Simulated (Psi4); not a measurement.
BBr₂F (charge +1): single-point calculation

- system: BBr₂F, charge +1, multiplicity 2
- method: CAM-B3LYP/cc-pVDZ, UKS (Psi4 1.11)

The geometry is that of the parent species in another charge or spin state. The geometry comes from this level: PBE0-D4/def2-TZVP.

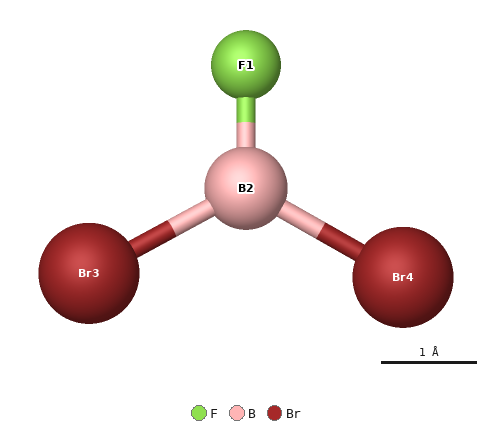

**Figure 1.** The structure (ball-and-stick view, seen at a tilt; atoms are numbered from 1 in the order of the input). Bond lengths as drawn: B–Br 1.90 Å and B–F 1.31 Å.

The input (run.py)
```python
import psi4

psi4.set_memory('2200 MB')
psi4.set_num_threads(1)
psi4.set_output_file('bbr2f.out', False)

geom = psi4.geometry("""
1 2
F
B 1 1.307499
Br 2 1.900866 1 119.13251
Br 2 1.900886 1 119.13227 3 179.97485
symmetry c1
""")

options = {'reference': 'uks', 'puream': True, 'e_convergence': 1e-09, 'd_convergence': 1e-08, 'scf_type': 'pk', 'dft_radial_points': 99, 'dft_spherical_points': 590, 'maxiter': 100}
psi4.set_options(options)

energy_value, wavefunction = psi4.energy("cam-b3lyp/cc-pVDZ", molecule=geom, return_wfn=True)
psi4.oeprop(wavefunction, "WIBERG_LOWDIN_INDICES", "DIPOLE", "LOWDIN_CHARGES", title="CAM-B3LYP")
print(f'cam-b3lyp/cc-pVDZ energy: {energy_value:.10f} Eh')
```

Machine: 1 thread of Intel Xeon @ 2.50GHz (Skylake/Cascade Lake), 32 GiB of memory available, shared host.

Launch command:
```bash
python run.py
```

What the program printed
```
Psi4 1.11 release

   => Loading Basis Set <=

    Name: CC-PVDZ
    Role: ORBITAL
    Keyword: BASIS

         ---------------------------------------------------------
                                   SCF
                              UKS Reference
                        1 Threads,   2098 MiB Core
         ---------------------------------------------------------

  ==> Geometry <==

    Molecular point group: c1
    Full point group: C1

    Geometry (in Angstrom), charge = 1, multiplicity = 2:

       Center              X                  Y                   Z               Mass
    ------------   -----------------  -----------------  -----------------  -----------------
         F           -0.000306205600    -0.000008900917    -1.952830988578    18.998403162730
         B           -0.000306205600    -0.000008900917    -0.645331988578    11.009305360000
         BR          -0.000306205600    -1.660408000354     0.280068670890    78.918337600000
         BR           0.000422636441     1.660411384816     0.280071452367    78.918337600000

  Running in c1 symmetry.

  Rotational constants: A =      0.18853  B =      0.03874  C =      0.03214 [cm^-1]
  Rotational constants: A =   5651.94735  B =   1161.39174  C =    963.42262 [MHz]
  Nuclear repulsion =  430.662989381578996

  Charge       = 1
  Multiplicity = 2
  Electrons    = 83
  Nalpha       = 42
  Nbeta        = 41

  ==> Algorithm <==

  SCF Algorithm Type is PK.
  DIIS enabled.
  MOM disabled.
  Fractional occupation disabled.
  Guess Type is SAD.
  Energy threshold   = 1.00e-09
  Density threshold  = 1.00e-08
  Integral threshold = 1.00e-12

  ==> Primary Basis <==

  Basis Set: CC-PVDZ
    Blend: CC-PVDZ
    Number of shells: 34
    Number of basis functions: 82
    Number of Cartesian functions: 88
    Spherical Harmonics?: true
    Max angular momentum: 2

  ==> DFT Potential <==

   => LibXC <=

    Version 7.1.2

   => Composite Functional: CAM-B3LYP <=

    CAM-B3LYP Hyb-GGA Exchange-Correlation Functional

    Deriv               =              1
    GGA                 =           TRUE
    Meta                =          FALSE

    Exchange Hybrid     =           TRUE
    MP2 Hybrid          =          FALSE

   => Exchange Functionals <=

    0.3500         Becke 88 [omega = 0.3300]
    0.4600   Short-range recipe for B88 functional - erf [omega = 0.3300]

   => Exact (HF) Exchange <=

    0.4600            HF,LR [omega = 0.3300]
    0.1900               HF

   => Correlation Functionals <=

    0.1900   Vosko, Wilk & Nusair (VWN5)
    0.8100   Lee, Yang & Parr

   => LibXC Density Thresholds  <==

    XC_HYB_GGA_XC_CAM_B3LYP:  1.00E-14

   => Molecular Quadrature <=

    Radial Scheme          =       TREUTLER
    Pruning Scheme         =           NONE
    Nuclear Scheme         =       TREUTLER

    Blocking Scheme        =         OCTREE
    BS radius alpha        =              1
    Pruning alpha          =              1
    Radial Points          =             99
    Spherical Points       =            590
    Total Points           =         216299
    Total Blocks           =           1651
    Max Points             =            256
    Max Functions          =             82
    Weights Tolerance      =       1.00E-15

  ==> Integral Setup <==

  Using in-core PK algorithm.
   Calculation information:
      Number of atoms:                   4
      Number of AO shells:              34
      Number of primitives:            224
      Number of atomic orbitals:        88
      Number of basis functions:        82

      Integral cutoff                 1.00e-12
      Number of threads:                 1

  Performing in-core PK
  Using 17375718 doubles for integral storage.
  We computed 168177 shell quartets total.
  Whereas there are 177310 unique shell quartets.

  Computing range-separated integrals for PK
  We computed 168177 wK shell quartets total.
  Whereas there are 177310 wK unique shell quartets.

  ==> DiskJK: Disk-Based J/K Matrices <==

    J tasked:                  Yes
    K tasked:                  Yes
    wK tasked:                 Yes
    Omega:               3.300E-01
    Memory [MiB]:             1140
    Schwarz Cutoff:          1E-12

  Cached 100.0% of DFT collocation blocks in 0.423 [GiB].

  Minimum eigenvalue in the overlap matrix is 9.7405263537E-03.
  Reciprocal condition number of the overlap matrix is 2.8432026524E-03.
    Using symmetric orthogonalization.

  ==> Pre-Iterations <==

  SCF Guess: Superposition of Atomic Densities via on-the-fly atomic UHF (no occupation information).

   -------------------------
    Irrep   Nso     Nmo
   -------------------------
     A         82      82
   -------------------------
    Total      82      82
   -------------------------

  ==> Iterations <==

                        Total Energy        Delta E     RMS |[F,P]|

   @UKS iter SAD: -5270.30697142658119   -5.27031e+03   0.00000e+00
   @UKS iter   1: -5272.71909494323609   -2.41212e+00   9.17099e-03 ADIIS/DIIS
   @UKS iter   2: -5272.76962938014549   -5.05344e-02   6.93225e-03 ADIIS/DIIS
   @UKS iter   3: -5272.87583736845045   -1.06208e-01   2.11154e-03 ADIIS/DIIS
   @UKS iter   4: -5272.88659517008546   -1.07578e-02   3.00003e-04 ADIIS/DIIS
   @UKS iter   5: -5272.88683039973512   -2.35230e-04   7.82047e-05 DIIS
   @UKS iter   6: -5272.88686226312802   -3.18634e-05   1.57454e-05 DIIS
   @UKS iter   7: -5272.88686519457951   -2.93145e-06   4.33359e-06 DIIS
   @UKS iter   8: -5272.88686563797637   -4.43397e-07   2.10531e-06 DIIS
   @UKS iter   9: -5272.88686578321631   -1.45240e-07   1.14636e-06 DIIS
   @UKS iter  10: -5272.88686585499818   -7.17819e-08   3.48784e-07 DIIS
   @UKS iter  11: -5272.88686586200492   -7.00675e-09   1.10022e-07 DIIS
   @UKS iter  12: -5272.88686586240874   -4.03816e-10   3.06560e-08 DIIS
   @UKS iter  13: -5272.88686586242147   -1.27329e-11   2.32044e-08 DIIS
   @UKS iter  14: -5272.88686586242329   -1.81899e-12   5.74160e-09 DIIS
  Energy and wave function converged.

  ==> Post-Iterations <==

   Electrons on quadrature grid:
      Nalpha   =   42.0000003107 ; deviation = 3.107e-07
      Nbeta    =   41.0000003250 ; deviation = 3.250e-07
      Ntotal   =   83.0000006357 ; deviation = 6.357e-07

   @Spin Contamination Metric:   6.062715901E-03
   @S^2 Expected:                7.500000000E-01
   @S^2 Observed:                7.560627159E-01
   @S   Expected:                5.000000000E-01
   @S   Observed:                5.000000000E-01

    Orbital Energies [Eh]
    ---------------------

    Alpha Occupied:

       1A   -483.242439     2A   -483.242435     3A    -62.887249
       4A    -62.887245     5A    -56.706260     6A    -56.706256
       7A    -56.704026     8A    -56.704022     9A    -56.702146
      10A    -56.702142    11A    -25.032377    12A     -9.079226
      13A     -9.079192    14A     -7.223997    15A     -6.908659
      16A     -6.908651    17A     -6.903144    18A     -6.903140
      19A     -6.896000    20A     -6.895996    21A     -3.021563
      22A     -3.021556    23A     -3.021436    24A     -3.021423
      25A     -3.015528    26A     -3.015519    27A     -3.011564
      28A     -3.011555    29A     -3.010674    30A     -3.010669
      31A     -1.549308    32A     -1.172684    33A     -1.146163
      34A     -0.871235    35A     -0.797153    36A     -0.785344
      37A     -0.776301    38A     -0.676065    39A     -0.663630
      40A     -0.650398    41A     -0.637570    42A     -0.623755

    Alpha Virtual:

      43A     -0.220374    44A     -0.163561    45A     -0.051045
      46A     -0.042094    47A      0.043991    48A      0.065449
      49A      0.115902    50A      0.189741    51A      0.234428
      52A      0.251715    53A      0.280058    54A      0.303779
      55A      0.304662    56A      0.336942    57A      0.338430
      58A      0.339652    59A      0.357240    60A      0.377645
      61A      0.384361    62A      0.459842    63A      0.474685
      64A      0.474921    65A      0.543612    66A      0.563047
      67A      0.701563    68A      0.756117    69A      0.817834
      70A      0.868774    71A      0.978035    72A      1.009977
      73A      1.020730    74A      1.130019    75A      1.269940
      76A      1.289171    77A      2.079959    78A      3.404630
      79A      3.415067    80A      3.559741    81A      3.654683
      82A      3.882251

    Beta Occupied:

       1A   -483.240940     2A   -483.240936     3A    -62.886334
       4A    -62.886330     5A    -56.703825     6A    -56.703821
       7A    -56.702407     8A    -56.702403     9A    -56.701473
      10A    -56.701469    11A    -25.032098    12A     -9.076792
      13A     -9.076764    14A     -7.224468    15A     -6.904422
      16A     -6.904415    17A     -6.899843    18A     -6.899838
      19A     -6.894815    20A     -6.894811    21A     -3.018136
      22A     -3.018118    23A     -3.017551    24A     -3.017498
      25A     -3.013055    26A     -3.013050    27A     -3.009583
      28A     -3.009570    29A     -3.008885    30A     -3.008873
      31A     -1.548786    32A     -1.152747    33A     -1.120958
      34A     -0.869310    35A     -0.792725    36A     -0.776196
      37A     -0.772948    38A     -0.669446    39A     -0.643902
      40A     -0.615244    41A     -0.595215

    Beta Virtual:

      42A     -0.450513    43A     -0.220293    44A     -0.156318
      45A     -0.045859    46A     -0.034184    47A      0.049092
      48A      0.068289    49A      0.115636    50A      0.193661
      51A      0.236753    52A      0.266636    53A      0.284327
      54A      0.321045    55A      0.324684    56A      0.345878
      57A      0.354827    58A      0.357595    59A      0.374772
      60A      0.394306    61A      0.395213    62A      0.471433
      63A      0.479261    64A      0.487365    65A      0.559966
      66A      0.567793    67A      0.708154    68A      0.758535
      69A      0.819349    70A      0.874431    71A      0.983018
      72A      1.013873    73A      1.025833    74A      1.130059
      75A      1.271616    76A      1.290441    77A      2.080294
      78A      3.405525    79A      3.415934    80A      3.559676
      81A      3.655795    82A      3.882531

    Final Occupation by Irrep:
              A
    DOCC [    41 ]
    SOCC [     1 ]
    NA   [    42 ]
    NB   [    41 ]

  @UKS Final Energy: -5272.88686586242329

   => Energetics <=

    Nuclear Repulsion Energy =            430.6629893815789956
    One-Electron Energy =               -8172.3379304209393013
    Two-Electron Energy =                2622.3811815143253625
    DFT Exchange-Correlation Energy =    -153.5931063373882637
    Empirical Dispersion Energy =           0.0000000000000000
    VV10 Nonlocal Energy =                  0.0000000000000000
    Total Energy =                      -5272.8868658624232921

  UHF NO Occupations:
  HONO-2 :   40  A 1.9997517
  HONO-1 :   41  A 1.9975639
  HONO-0 :   42  A 1.0000000
  LUNO+0 :   43  A 0.0024361
  LUNO+1 :   44  A 0.0002483
  LUNO+2 :   45  A 0.0002043
  LUNO+3 :   46  A 0.0000824

Computation Completed

Properties will be evaluated at   0.000000,   0.000000,   0.000000 [a0]

Properties computed using the SCF density matrix

 Multipole Moments:

 ------------------------------------------------------------------------------------
     Multipole            Electronic (a.u.)      Nuclear  (a.u.)        Total (a.u.)
 ------------------------------------------------------------------------------------

 L = 1.  Multiply by 2.5417464519 to convert [e a0] to [Debye]
 Dipole X            :          0.0002709           -0.0004002           -0.0001293
 Dipole Y            :          0.0000524           -0.0000116            0.0000407
 Dipole Z            :          2.5166484           -2.2624454            0.2542030
 Magnitude           :                                                    0.2542030

 ------------------------------------------------------------------------------------

	total time  =        239 seconds =       3.98 minutes

Properties will be evaluated at   0.000000,   0.000000,   0.000000 [a0]

Properties computed using the CAM-B3LYP density matrix

 Multipole Moments:

 ------------------------------------------------------------------------------------
     Multipole            Electronic (a.u.)      Nuclear  (a.u.)        Total (a.u.)
 ------------------------------------------------------------------------------------

 L = 1.  Multiply by 2.5417464519 to convert [e a0] to [Debye]
 Dipole X            :          0.0002709           -0.0004002           -0.0001293
 Dipole Y            :          0.0000524           -0.0000116            0.0000407
 Dipole Z            :          2.5166484           -2.2624454            0.2542030
 Magnitude           :                                                    0.2542030

 ------------------------------------------------------------------------------------
  Lowdin Charges: (a.u.)
   Center  Symbol    Alpha    Beta     Spin     Total
       1     F     4.37591  4.36541  0.01050  0.25869
       2     B     2.80149  2.83222 -0.03073 -0.63372
       3    BR    17.41129 16.90119  0.51010  0.68751
       4    BR    17.41131 16.90117  0.51014  0.68752

  Total alpha = 42.00000, Total beta = 41.00000, Total charge =  1.00000

  Wiberg Bond Indices using Orthogonal Lowdin Orbitals:

  Total Bond Index:
  Irrep: 1 Size: 4 x 4

                 1                   2                   3                   4

    1     0.00000000000000     1.94179893420480     0.06406406697622     0.06406329046663
    2     1.94179893420480     0.00000000000000     1.65414351171631     1.65409346560074
    3     0.06406406697622     1.65414351171631     0.00000000000000     0.43969508535613
    4     0.06406329046663     1.65409346560074     0.43969508535613     0.00000000000000

  Alpha Contribution:
  Irrep: 1 Size: 4 x 4

                 1                   2                   3                   4

    1     0.00000000000000     0.96535620363292     0.03019318186569     0.03019233667517
    2     0.96535620363292     0.00000000000000     0.82358707305105     0.82356310764888
    3     0.03019318186569     0.82358707305105     0.00000000000000     0.03745578593937
    4     0.03019233667517     0.82356310764888     0.03745578593937     0.00000000000000

  Beta Contribution:
  Irrep: 1 Size: 4 x 4

                 1                   2                   3                   4

    1     0.00000000000000     0.97644273057188     0.03387088511053     0.03387095379146
    2     0.97644273057188     0.00000000000000     0.83055643866526     0.83053035795186
    3     0.03387088511053     0.83055643866526     0.00000000000000     0.40223929941676
    4     0.03387095379146     0.83053035795186     0.40223929941676     0.00000000000000

  Atomic Valences:

 #  #
 Irrep: 1
      1:    2.069926291647656
      2:    5.250035911521846
      3:    2.157902664048660
      4:    2.157851841423492
```

Standard output
```
cam-b3lyp/cc-pVDZ energy: -5272.8868658624 Eh
```

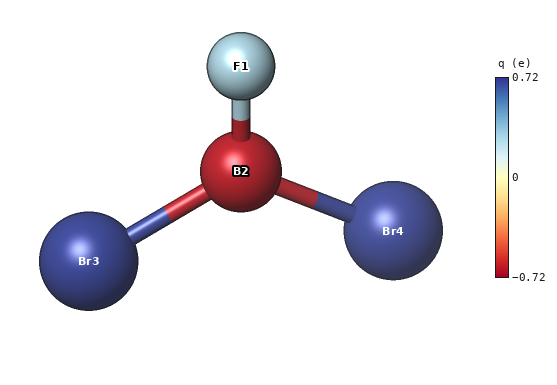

**Figure 2.** Löwdin charges, as the colour of each atom (ball-and-stick view, seen at a tilt; atoms are numbered from 1 in the order of the input). By element: F +0.26, B −0.63 and Br +0.69 e.

Summary

- outcome: converged
- total energy: −5272.886866 hartree
- basis functions: 82
- ⟨S²⟩: 0.756
- wall time: 4 min
- peak memory: 0.98 GiB
